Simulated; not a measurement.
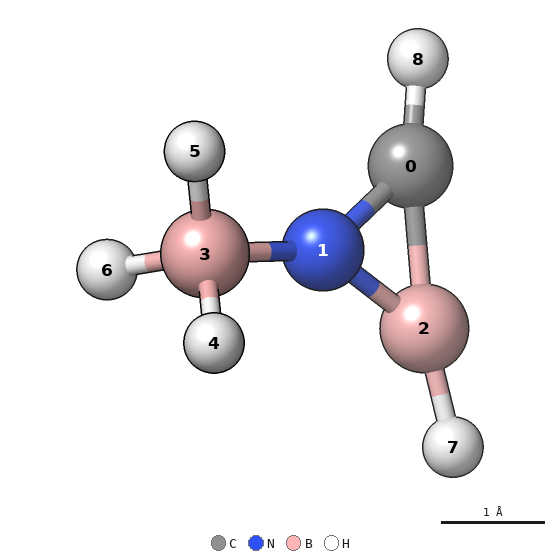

The structure as it stands in the input. Atoms are numbered from 0, in the order of the input.

The calculation was set up as follows.

```yaml
crystal:
  periodic: [false, false, false]
  atoms:
    - {symbol: C, position_ang: [-0.421570, -0.615680, 1.384132]}
    - {symbol: N, position_ang: [-0.016184, -0.161952, 0.123583]}
    - {symbol: B, position_ang: [0.224517, -1.534229, 0.260089]}
    - {symbol: B, position_ang: [0.087156, 0.977320, -0.748191]}
    - {symbol: H, position_ang: [-0.009185, 0.653418, -1.847420]}
    - {symbol: H, position_ang: [-0.728043, 1.749892, -0.501038]}
    - {symbol: H, position_ang: [1.113217, 1.477670, -0.609095]}
    - {symbol: H, position_ang: [0.674817, -2.383062, -0.436751]}
    - {symbol: H, position_ang: [-0.866836, -0.168925, 2.236040]}
basis:
  gaussian: {orbitals: def2-SVP}
hamiltonian: {xc: pbe, dispersion: d4}
relax: {f_tol: 0.03, max_steps: 250}
```

Command:

```sh
dft run in.yaml --threads 2 --pin off --events-out ev --progress --plain --max-ram 4352MiB
```

Result (its end):

```
928 factors; their error is unknown
mean field -3950.82066972 eV, -145.1899816498 hartree, gradient 2.4e-5 eV, S^2 0.000000; 1 other end points of the search recorded, 0 dependent functions left out
the calculation of the forces begins
reference -3950.82070606 eV, -145.1899829854 hartree; 14, 14 occupied and 67, 67 virtual orbitals, 928 factors
Total energy: -3950.95886881 eV, -145.1950603727 hartree
Atom 0 at    -0.481527    -0.698637     1.185337 Å, force    -0.013780     0.007408     0.023622 eV/Å
Atom 1 at     0.020638    -0.187217     0.067453 Å, force     0.021172    -0.009864    -0.014923 eV/Å
Atom 2 at     0.323089    -1.574513     0.332751 Å, force    -0.018698     0.000015     0.014936 eV/Å
Atom 3 at     0.064063     1.109438    -0.725688 Å, force    -0.008826    -0.007770    -0.005344 eV/Å
Atom 4 at    -0.343274     0.799752    -1.855016 Å, force     0.007986     0.004336    -0.001644 eV/Å
Atom 5 at    -0.576106     1.984825    -0.154391 Å, force    -0.000305     0.004618     0.006820 eV/Å
Atom 6 at     1.270693     1.344123    -0.885302 Å, force    -0.002333    -0.003654    -0.003810 eV/Å
Atom 7 at     0.885244    -2.551467    -0.067083 Å, force     0.015672     0.003346    -0.018357 eV/Å
Atom 8 at    -1.104932    -0.231852     1.963288 Å, force    -0.000888     0.001565    -0.001300 eV/Å
Dipole moment:    -0.097398    -0.652582     0.525700 e Å
```

Timing: a run of the calculation behind this (9 atoms in its input) needed 19 s of wall time on 2 threads of Intel Xeon Platinum 8259CL. The host was shared, and the program was a development build.
